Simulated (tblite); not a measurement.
## Geometry relaxation, with input and output: C$_{6}$H$_{9}$PSi

C$_{6}$H$_{9}$PSi, SMILES Cc1cpcc([SiH3])c1, computed with GFN2-xTB geometry optimisation, gas phase (tblite 0.8.0).

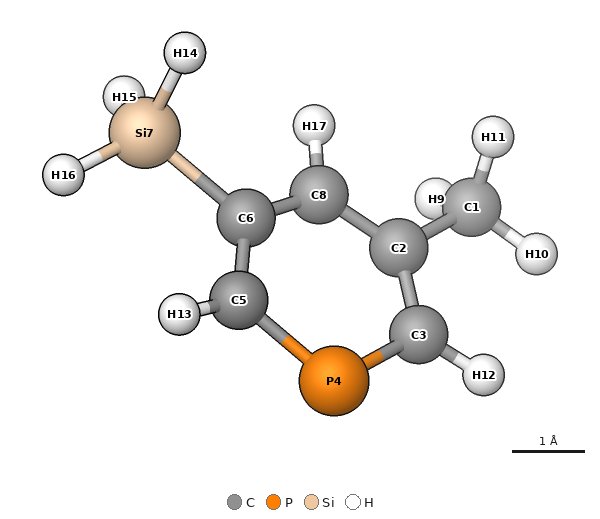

**Figure 1.** The starting structure (ball-and-stick view, seen at a tilt; atoms are numbered from 1 in the order of the input).

### Input
```
{"job": {"kind": "relax", "xc": "GFN2-xTB", "basis": "xTB"}, "charge": 0, "multiplicity": 1}
C     -2.486100    -0.763100     0.305500
C     -1.302800     0.141300     0.116100
C     -1.545400     1.486300     0.093100
P     -0.171700     2.525500    -0.127100
C      1.297100     1.562600    -0.233200
C      1.113400     0.199600    -0.156500
Si     2.664800    -0.827600    -0.284700
C     -0.060600    -0.429000     0.016800
H     -2.530300    -1.395400    -0.577500
H     -3.409200    -0.154900     0.498100
H     -2.286200    -1.372900     1.206900
H     -2.552000     1.911700     0.184700
H      2.256600     2.001600    -0.362000
H      2.887800    -1.323300     1.104300
H      2.351200    -1.965500    -1.121800
H      3.801400    -0.051800    -0.738300
H     -0.035000    -1.533000     0.065700
```

The first line tells a small driver script what to run in tblite; the rest is the geometry in Å.

Hardware: 1 CPU thread, shared host.

Run as:
```bash
OMP_NUM_THREADS=1 python <driver script> task.json out
```

### The program's output
```
step      E/eV     max force
  0    -588.48974    2.615
  1    -588.73896    1.504
  2    -588.85965    0.900
  3    -588.95753    0.696
  4    -588.99725    0.459
  5    -589.01845    0.323
  6    -589.02485    0.198
  7    -589.02954    0.161
  8    -589.03336    0.209
  9    -589.03680    0.200
 10    -589.03876    0.107
 11    -589.04006    0.099
 12    -589.04128    0.088
 13    -589.04255    0.085
 14    -589.04381    0.100
 15    -589.04496    0.100
 16    -589.04592    0.077
 17    -589.04663    0.061
 18    -589.04712    0.055
 19    -589.04752    0.054
 20    -589.04798    0.064
 21    -589.04855    0.077
 22    -589.04916    0.070
 23    -589.04965    0.055
 24    -589.05002    0.054
 25    -589.05039    0.074
 26    -589.05079    0.070
 27    -589.05118    0.052
 28    -589.05150    0.037
 29    -589.05173    0.038
 30    -589.05188    0.039
 31    -589.05201    0.025
 32    -589.05212    0.029
 33    -589.05223    0.027
 34    -589.05232    0.022
 35    -589.05237    0.014
 36    -589.05240    0.014
 37    -589.05243    0.011
 38    -589.05245    0.012
 39    -589.05246    0.009
```

### Trajectory as extended XYZ (Å, eV, eV/Å), 6 of the 40 frames kept, from step=0 to step=39
```
17
Properties=species:S:1:pos:R:3:forces:R:3 step=0 energy=-588.48974
C    -2.4861   -0.7631    0.3055   -0.1220   0.2150   0.7930
C    -1.3028    0.1413    0.1161   -1.6280  -0.2960   0.4470
C    -1.5454    1.4863    0.0931    1.0240   0.3840  -0.2340
P    -0.1717    2.5255   -0.1271    0.5480   2.0690  -0.0890
C     1.2971    1.5626   -0.2332   -2.6030  -0.0470   0.2410
C     1.1134    0.1996   -0.1565    2.4670   0.5120  -0.3820
Si    2.6648   -0.8276   -0.2847    0.3370  -0.6900   0.8380
C    -0.0606   -0.4290    0.0168   -1.0290  -1.9760   0.0970
H    -2.5303   -1.3954   -0.5775   -0.5320  -0.1010   0.1760
H    -3.4092   -0.1549    0.4981    0.7310  -0.8080  -0.4650
H    -2.2862   -1.3729    1.2069   -0.3120   0.0440  -0.5100
H    -2.5520    1.9117    0.1847    0.6280  -0.1560  -0.0730
H     2.2566    2.0016   -0.3620    0.2200   0.3510  -0.0560
H     2.8878   -1.3233    1.1043    0.0980   0.0890  -0.3600
H     2.3512   -1.9655   -1.1218    0.0670  -0.2540  -0.2760
H     3.8014   -0.0518   -0.7383    0.1330   0.1030  -0.1180
H    -0.0350   -1.5330    0.0657   -0.0290   0.5610  -0.0280
17
Properties=species:S:1:pos:R:3:forces:R:3 step=8 energy=-589.03336
C    -2.4863   -0.7578    0.3265   -0.0920  -0.0600  -0.0100
C    -1.3021    0.1435    0.1335   -0.1020  -0.0590   0.0280
C    -1.4504    1.5149    0.0771   -0.0170  -0.0310   0.0020
P    -0.1634    2.6588   -0.1284   -0.0610   0.0680   0.0040
C     1.1856    1.5816   -0.2299    0.0720   0.0430  -0.0170
C     1.1351    0.2025   -0.1663   -0.0820  -0.0760   0.0270
Si    2.6847   -0.8594   -0.2541    0.1690  -0.1120   0.0520
C    -0.0639   -0.4706    0.0131   -0.0370   0.0190  -0.0110
H    -2.5999   -1.4059   -0.5432   -0.0250   0.0190   0.0020
H    -3.4110   -0.2037    0.4661    0.0280   0.0500   0.0070
H    -2.3262   -1.4004    1.1928   -0.0350   0.0410  -0.0040
H    -2.4512    1.9190    0.1714    0.0000   0.0510   0.0020
H     2.1598    2.0360   -0.3557    0.0110   0.1020  -0.0230
H     2.9301   -1.3447    1.1127    0.0660  -0.0070  -0.1030
H     2.3841   -1.9883   -1.1444    0.0920   0.0450   0.0360
H     3.8104   -0.0632   -0.7454   -0.0170  -0.0440   0.0090
H    -0.0422   -1.5502    0.0644    0.0290  -0.0500  -0.0050
17
Properties=species:S:1:pos:R:3:forces:R:3 step=16 energy=-589.04592
C    -2.5094   -0.7582    0.3254    0.0130   0.0390  -0.0030
C    -1.3146    0.1344    0.1336    0.0120  -0.0070  -0.0080
C    -1.4598    1.5082    0.0793    0.0120  -0.0140   0.0080
P    -0.1723    2.6520   -0.1292   -0.0310   0.0060  -0.0060
C     1.1847    1.5811   -0.2312    0.0040  -0.0030  -0.0010
C     1.1372    0.1987   -0.1575   -0.0230  -0.0330  -0.0070
Si    2.7035   -0.8609   -0.2459    0.0460  -0.0230   0.0000
C    -0.0687   -0.4724    0.0129    0.0040  -0.0030   0.0200
H    -2.6352   -1.4053   -0.5444   -0.0080   0.0380   0.0520
H    -3.4190   -0.1792    0.4659    0.0070  -0.0020  -0.0160
H    -2.3618   -1.3948    1.1987   -0.0200   0.0200  -0.0440
H    -2.4545    1.9306    0.1756    0.0140  -0.0450   0.0020
H     2.1480    2.0602   -0.3658    0.0050  -0.0370   0.0050
H     2.9865   -1.3690    1.1041    0.0070   0.0340  -0.0690
H     2.4373   -1.9921   -1.1441    0.0230   0.0500   0.0340
H     3.8274   -0.0680   -0.7483   -0.0420   0.0010   0.0270
H    -0.0362   -1.5531    0.0610   -0.0220  -0.0230   0.0050
17
Properties=species:S:1:pos:R:3:forces:R:3 step=23 energy=-589.04965
C    -2.5203   -0.7450    0.3250    0.0070  -0.0070   0.0010
C    -1.3126    0.1295    0.1365   -0.0160  -0.0240  -0.0160
C    -1.4572    1.5028    0.0813    0.0010  -0.0270   0.0050
P    -0.1735    2.6480   -0.1340    0.0060  -0.0290   0.0030
C     1.1806    1.5711   -0.2322    0.0000  -0.0180   0.0050
C     1.1342    0.1878   -0.1543   -0.0080  -0.0190  -0.0020
Si    2.7137   -0.8530   -0.2478    0.0030  -0.0030   0.0160
C    -0.0707   -0.4853    0.0181   -0.0060   0.0050   0.0060
H    -2.6549   -1.3925   -0.5420    0.0000   0.0250   0.0090
H    -3.4231   -0.1525    0.4595    0.0350  -0.0200   0.0020
H    -2.3842   -1.3846    1.1970   -0.0290   0.0170  -0.0050
H    -2.4577    1.9086    0.1802    0.0250   0.0420  -0.0080
H     2.1471    2.0435   -0.3676   -0.0110  -0.0110   0.0010
H     3.0209   -1.3665    1.0894   -0.0030   0.0150   0.0290
H     2.4681   -1.9844   -1.1425   -0.0100  -0.0170  -0.0390
H     3.8278   -0.0483   -0.7422    0.0010   0.0530  -0.0140
H    -0.0452   -1.5672    0.0656    0.0050   0.0170   0.0070
17
Properties=species:S:1:pos:R:3:forces:R:3 step=31 energy=-589.05201
C    -2.5289   -0.7401    0.3251   -0.0040  -0.0010   0.0000
C    -1.3129    0.1218    0.1380   -0.0160  -0.0030   0.0020
C    -1.4531    1.4956    0.0814    0.0090  -0.0030   0.0010
P    -0.1674    2.6362   -0.1350    0.0150   0.0020   0.0020
C     1.1806    1.5538   -0.2319    0.0130   0.0070   0.0000
C     1.1333    0.1712   -0.1520   -0.0230   0.0050   0.0030
Si    2.7243   -0.8505   -0.2495   -0.0200   0.0110   0.0110
C    -0.0730   -0.4985    0.0224   -0.0160   0.0060   0.0090
H    -2.6690   -1.3827   -0.5441   -0.0030  -0.0030   0.0170
H    -3.4223   -0.1340    0.4564    0.0020  -0.0150  -0.0040
H    -2.4092   -1.3789    1.1997    0.0010  -0.0020  -0.0160
H    -2.4491    1.9129    0.1793    0.0060  -0.0040  -0.0050
H     2.1469    2.0245   -0.3686    0.0200  -0.0030  -0.0030
H     3.0405   -1.3524    1.0904    0.0020  -0.0040   0.0050
H     2.4877   -1.9767   -1.1546    0.0140  -0.0120  -0.0110
H     3.8149   -0.0102   -0.7414    0.0020   0.0110  -0.0120
H    -0.0503   -1.5799    0.0746    0.0000   0.0090   0.0020
17
Properties=species:S:1:pos:R:3:forces:R:3 step=39 energy=-589.05246
C    -2.5325   -0.7403    0.3249    0.0040   0.0030  -0.0010
C    -1.3158    0.1214    0.1389    0.0010   0.0040   0.0040
C    -1.4504    1.4956    0.0817   -0.0040   0.0040  -0.0030
P    -0.1628    2.6352   -0.1337    0.0040   0.0000   0.0020
C     1.1840    1.5519   -0.2314   -0.0010  -0.0030   0.0010
C     1.1309    0.1695   -0.1502   -0.0030  -0.0040   0.0010
Si    2.7233   -0.8491   -0.2496   -0.0020   0.0020   0.0020
C    -0.0758   -0.4988    0.0257   -0.0020  -0.0030   0.0000
H    -2.6730   -1.3841   -0.5431    0.0030   0.0030   0.0030
H    -3.4265   -0.1352    0.4555    0.0030  -0.0060  -0.0010
H    -2.4132   -1.3802    1.1986    0.0020   0.0040  -0.0050
H    -2.4451    1.9155    0.1766   -0.0080   0.0050   0.0000
H     2.1531    2.0173   -0.3699   -0.0030   0.0030   0.0010
H     3.0436   -1.3502    1.0900    0.0010  -0.0030  -0.0010
H     2.4991   -1.9760   -1.1577    0.0030  -0.0070  -0.0020
H     3.8069   -0.0006   -0.7443    0.0030   0.0040  -0.0030
H    -0.0526   -1.5799    0.0782   -0.0010  -0.0040   0.0040
```

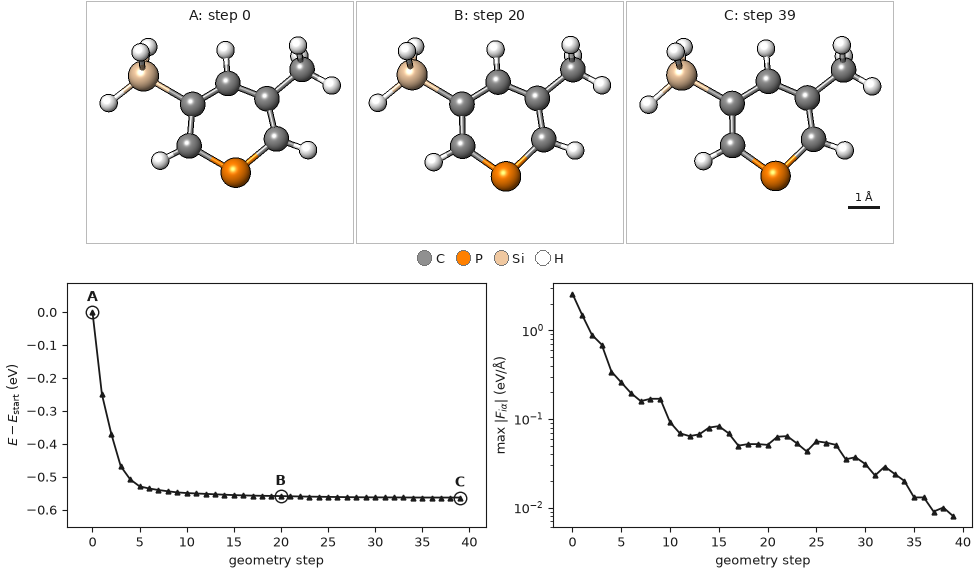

**Figure 2.** Frames of the relaxation (ball-and-stick view, seen at a tilt) above the curves, on which the letters mark them (steps are counted from 0).

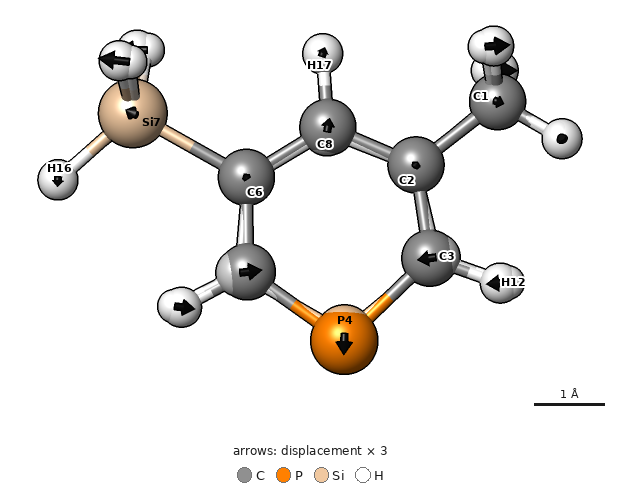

**Figure 3.** Start (faint) and end (solid) with the displacements as black arrows, magnified 3 times (ball-and-stick view, seen at a tilt). The two geometries are laid on each other by the best rigid fit. The atom that moves furthest after the best rigid fit is H14 (0.16 Å). Largest moves by element: H 0.16 Å, C 0.11 Å, P 0.11 Å, Si 0.07 Å. Distances before and after: C6–C8 1.343 → 1.391 Å, C1–H10 1.122 → 1.087 Å, P4–C5 1.759 → 1.731 Å, C6–Si7 1.865 → 1.893 Å. Among the angles that change: P4–C5–C6 115.3° → 126.2°, C3–P4–C5 109.9° → 100.0°, C2–C3–P4 116.8° → 125.9°. After 39 geometry steps the energy has fallen by 0.563 eV. Largest force component: 2.6 eV/Å at the start, 0.008 eV/Å at the end. (Atoms are counted from 1 in the order of the input.)

### Summary

| quantity | value |
| --- | --- |
| outcome | converged |
| total energy | −589.0525 eV |
| peak memory | 0.18 GiB |

The GFN2-xTB geometry optimisation behind this (17 atoms in its input) took 0.31 s (wall time) on one thread of Arm Neoverse V1. The machine was shared, so the time is rough.
